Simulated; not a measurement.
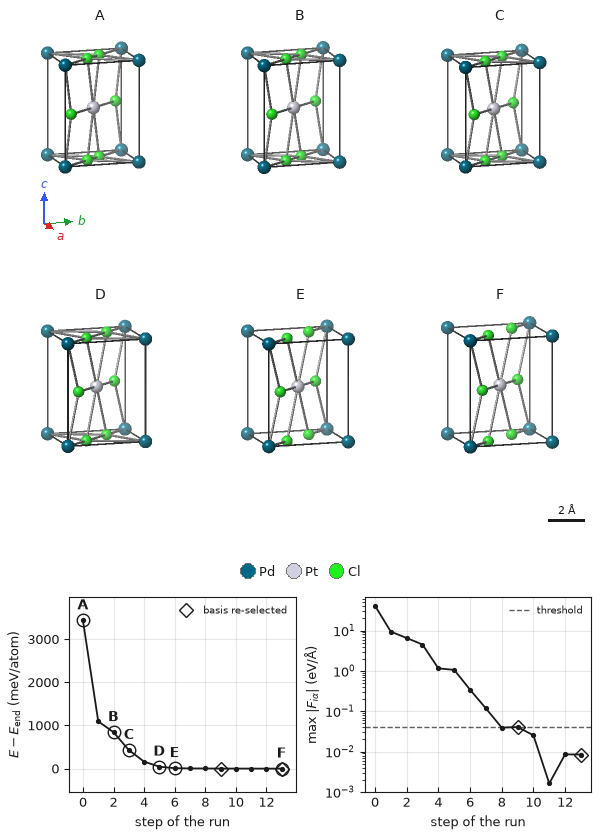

Frames of a relaxation of solid PdPtCl4 (a generated structure, set up in Cmmm) (coarse preliminary run), marked on the history of the run. A ball-and-stick model of the cell of the calculation, seen slightly off an axis.

Theory: DFT PBE, scalar-relativistic, plane waves, PAW. Set-up: plane-wave cutoff 420 eV; k-point mesh 4 × 4 × 4; occupations gaussian; smearing width 0.1 eV; no spin polarisation; cell and atoms relaxed; force threshold 0.04 eV/Å; at most 70 steps.

Describe the path.

After 11 accepted moves (13 points after the start) the energy has fallen by 3435 meV per atom. Largest force component: 41 eV/Å at the start, 0.0085 eV/Å at the end. Pressure: 55.06 GPa at the start and 0.04 GPa at the end. The SCF was repeated twice at an unchanged geometry on a basis and grid sized afresh for the cell, which shifted the energy by 2.0 meV per atom at most. The largest moves relative to the cell, 0.73 Å, are those of Cl atoms. Pd and Pt stay in place. Cell: a = b 4.580 → 5.013 Å (+9.5 %), c 5.881 → 6.136 Å (+4.3 %), γ 100.3° → 95.7°. Volume +26.4 %. Near-neighbour distances that change, for instance: Cl–Cl 1.475 → 3.011 Å, Cl–Cl 1.473 → 2.935 Å, Cl–Pt 3.027 → 3.685 Å, Cl–Pd 3.027 → 3.670 Å. Near contacts open: Cl–Cl (1.47 → 2.94 Å), Cl–Cl (1.47 → 3.01 Å). The space group stays Cmmm (No. 65). Energy changes below include the shifts from bases selected anew. From step 0 to 2: Cl atoms move most (0.19 Å), volume +5.8 %, energy −2591 meV per atom. From step 2 to 3: Cl atoms move most (0.16 Å), volume −6.6 %, energy −414 meV per atom. From step 3 to 5: Cl atoms move most (0.24 Å), volume +11.1 %, energy −386 meV per atom. From step 5 to 6: Cl atoms move most (0.08 Å), volume +4.8 %, energy −34.3 meV per atom. From step 6 to 13: Cl atoms move most (0.08 Å), volume +9.8 %, energy −10.5 meV per atom.

Timing: the PBE cell relaxation behind this (6 atoms in its input) needed 2.1 min on one thread of Intel Xeon at 2.7 GHz, with a peak memory of 0.49 GiB. Launch command: `dft run input.yaml --threads 1 --pin off --max-ram 2560MiB --backend cpu --events-out ev --progress --plain --runs-dir out`. The host was shared, so the time is rough. The program was a development build.
